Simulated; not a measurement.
**HfSi3: from a guess to a relaxed structure**

Aim: relax a trial structure of HfSi3 and see where it ends.

Program: an electronic-structure code. Level of theory: DFT PBE, scalar-relativistic, plane waves, PAW. These are calculated values, not measurements.

## (1) The structure to begin with

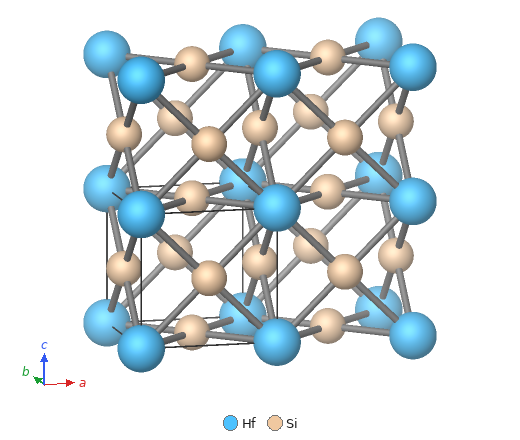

The starting structure, seen slightly off an axis (hafnium blue, silicon light orange). 2×1×2 cells are drawn. Atoms on the faces are drawn again on the opposite ones.

As a file:

```cif
data_structure
_symmetry_space_group_name_H-M 'P 1'
_symmetry_Int_Tables_number 1
_cell_length_a 3.9820
_cell_length_b 3.9820
_cell_length_c 3.8845
_cell_angle_alpha 90.000
_cell_angle_beta 90.000
_cell_angle_gamma 90.000
_cell_volume 61.59
loop_
_atom_site_label
_atom_site_type_symbol
_atom_site_fract_x
_atom_site_fract_y
_atom_site_fract_z
_atom_site_occupancy
Hf1 Hf 0.00000 0.00000 0.00000 1
Si1 Si 0.00000 0.50000 0.50000 1
Si2 Si 0.50000 0.00000 0.50000 1
Si3 Si 0.50000 0.50000 0.00000 1
```

The cell is invented: species swapped into a database cell of ZrCd3 (P4/mmm, No. 123), with Hf on the Zr sites and Si on the Cd sites. Lengths come from tabulated atomic sizes and are only a guess.

## (2) Probe: one point on a coarse mesh

input.yaml

```yaml
crystal:
  lattice:
    - [3.98198793, 0.0, 0.0]
    - [0.0, 3.98198793, 0.0]
    - [0.0, 0.0, 3.88449237]
  atoms:
    - { symbol: Hf, position: [0.0, 0.0, 0.0] }
    - { symbol: Si, position: [0.0, 0.5, 0.5] }
    - { symbol: Si, position: [0.5, 0.0, 0.5] }
    - { symbol: Si, position: [0.5, 0.5, 0.0] }
basis:
  ecutwfc: 420
kpoints:
  mp_grid: { grid: [4, 4, 4] }
hamiltonian:
  xc: pbe
scf:
  occupations: { method: gaussian, width: 0.1 }
  lower_state_search: "off"
output:
  forces: true
  stress: true
  eigenvalues: true
```

Run with:

```bash
> dft run input.yaml --threads 1 --pin off --max-ram 2560MiB --backend cpu --events-out ev --progress --plain --runs-dir out
```

The program printed:

```text
[... 32 lines left out ...]
SCF 1 converged in 7 iterations: F = -17629.053619 eV  dr2 = 4.14e-9
SCF converged after 7 iterations
Free energy (F): -17629.053619 eV
Harris-Foulkes:  -17629.053619 eV  (|F-HF|=9.16e-9)
Internal energy: -17629.039110 eV  (E = F + TS)
E sigma→0 (E₀):  -17629.046364 eV
Entropy (-TS):   -0.014509 eV (-3.627 meV/atom)
Fermi energy:    15.480183 eV
--- Per-component energies (eV) ---
  E_band       = 8.158375
  E_kinetic    = 550.795961
  E_local      = -6756.981763  (includes V_loc(G=0)·N_el)
  E_nonlocal   = -1168.387282
  E_hartree    = 3188.522951
  E_xc         = -469.515606
  E_vxc        = -411.855343  (∫ρ·V_xc dr)
  E_paw        = -8464.355643  (= ΣΔE_a)
  E_vpaw       = 1417.537941  (= ΣTr[D̂ρ^β])
  E_aug_tail   = 0.000019  (compensation charges beyond the density's cutoff)
  E_ewald      = -4509.117747
  E_smearing   = -0.014509  (= −TS)
  E_closure    = -0.000000  (closes the sum)
  Σ components = -17629.053619   (vs F -17629.053619, Δ=0.00e0)
--- Forces (eV/Å), atoms counted from 1 ---
  atom   1  Hf     0.00000000    -0.00000000     0.00000000
  atom   2  Si    -0.00000000    -0.00000000     0.00000000
  atom   3  Si    -0.00000000     0.00000000     0.00000000
  atom   4  Si     0.00000000     0.00000000     0.00000000
  max |Σ_I F_I| component: 6.82e-30 eV/Å
--- Stress (GPa, compression-positive) ---
        1.131594      -0.000000      -0.000000
       -0.000000       1.131594      -0.000000
       -0.000000      -0.000000       1.074515
  P = ⅓ Tr σ = 1.1126 GPa (11.126 kbar)
--- Band table (eV; the first three rows and the last of 18) ---
  k-point 0: bands = ["-47.1667", "-15.9014", "-15.8980", "-15.8980", "1.7229", "2.8380", "2.8380", "2.8399", "2.8450", "2.8508", "2.8508", "2.8568", "9.0618", "9.3799", "10.9100", "10.9100", "11.2276", "15.0647", "15.1573", "15.2675", "15.2675", "17.4226", "17.4226"]
  k-point 1: bands = ["-47.1660", "-15.9398", "-15.8945", "-15.8945", "2.3901", "2.8353", "2.8419", "2.8419", "2.8427", "2.8525", "2.8525", "2.8555", "7.1331", "9.6511", "10.8516", "10.8516", "12.5446", "14.2115", "14.3353", "14.3353", "15.4367", "16.9713", "18.6216"]
  k-point 2: bands = ["-47.1654", "-15.9779", "-15.8911", "-15.8911", "2.8307", "2.8309", "2.8449", "2.8449", "2.8542", "2.8552", "2.8552", "4.0158", "4.6208", "10.7446", "10.7446", "11.2092", "11.5975", "14.0702", "14.0702", "14.9658", "15.7782", "15.8430", "17.9993"]
  k-point 17: bands = ["-47.1637", "-15.9601", "-15.9393", "-15.9393", "2.8434", "2.8442", "2.8467", "2.8467", "2.8478", "2.8527", "2.8527", "6.7297", "6.7297", "6.7898", "8.3016", "10.1444", "10.1444", "10.2666", "14.3130", "17.3880", "17.6533", "19.2871", "19.3999"]
```

Wall time 4 s (1 thread of Intel Xeon at 2.50GHz (Skylake/Cascade Lake), shared host); peak memory 0.35 GiB.

The probe gives pressure 1.1 GPa, largest force 0.00 eV/Å, gap on this mesh none (metal). The coarse relaxation is skipped.

[end of part 1 of 2]
